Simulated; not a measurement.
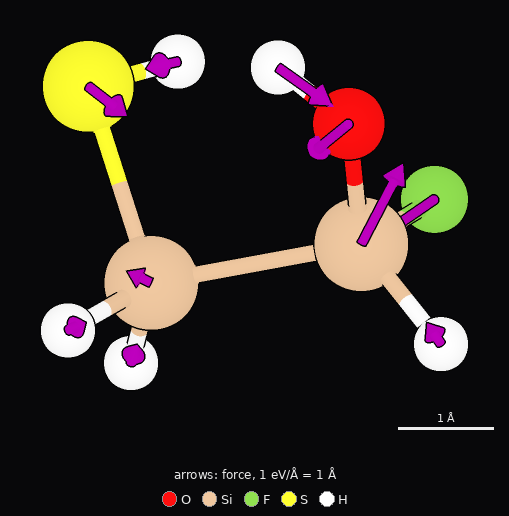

Starting geometry of Si₂H₅SOF with the computed forces as purple arrows. Style: ball-and-stick. Shown at a tilt.

The start comes from PBE-D4/def2-SVP.

Level of theory: RKS PBE0-D4/def2-TZVP. (force threshold 0.005 eV/Å; at most 150 steps)

Question: What follows when this structure is relaxed?

Answer: It isn't relaxed: the largest force vector, on the F atom, is 1.27 eV/Å. The final displacements have little in common with the starting forces (cosine between the two patterns 0.24). After 7 accepted moves (8 points after the start) the energy has fallen by 8.68 kJ/mol. The largest force component goes from 1.3 to 0.0033 eV/Å. The line search rejected the trial step at point 6 of the run, counted from 0. An H atom moves most after the best rigid fit: 0.20 Å. Largest moves by element: H 0.20 Å, S 0.14 Å, O 0.08 Å, F 0.08 Å, Si 0.04 Å. Among the contacts that change: F–Si 1.648 → 1.604 Å, S–Si 2.192 → 2.156 Å, O–Si 1.667 → 1.633 Å, H–S 1.365 → 1.345 Å. Among the angles between lasting bonds that change: Si–O–H 111.2° → 115.9°, Si–Si–S 99.2° → 103.6°, O–Si–Si 104.1° → 107.2°.

Time and hardware: the PBE0-D4/def2-TZVP relaxation behind this (10 atoms in its input) needed 37 s of wall time on 4 threads of Arm Neoverse V1. The command was `dft run in.yaml --threads 4 --pin off --events-out ev --progress --plain --max-ram 10444MiB`. The host was shared with other jobs. The program was a development build.
